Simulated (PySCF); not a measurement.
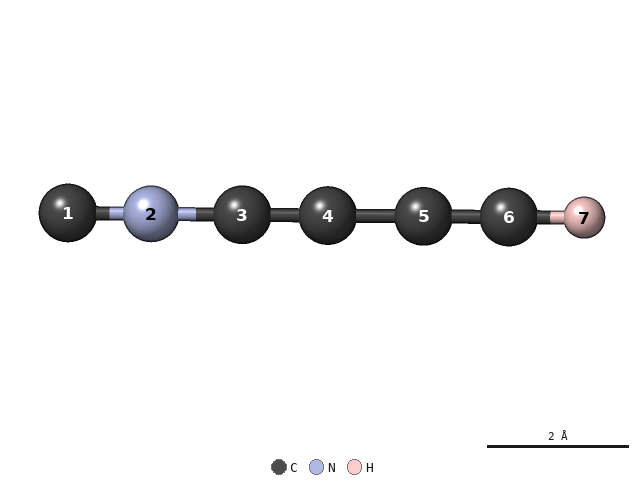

The atoms are numbered. Computed geometry: PBE0-D3(BJ)/def2-SVP optimisation. No frequency run is at hand to confirm it as a minimum.

### How are the neighbours of atom 5 arranged?

C5 has 2 neighbours (C4 at 1.37, C6 at 1.22 Å); the arrangement is linear.

### What is the geometry at C4?

C4 has 2 neighbours (C3 at 1.22, C5 at 1.37 Å); the arrangement is linear.

### What is the geometry at C3?

C3 has 2 neighbours (N2 at 1.30, C4 at 1.22 Å); the arrangement is linear.

### What is the geometry at N2?

N2 has 2 neighbours (C1 at 1.19, C3 at 1.30 Å); the arrangement is linear.

Timing: the PBE0-D3(BJ)/def2-SVP geometry optimisation behind this (7 atoms in its input) took 12 s (wall time) on one thread (processor not recorded).
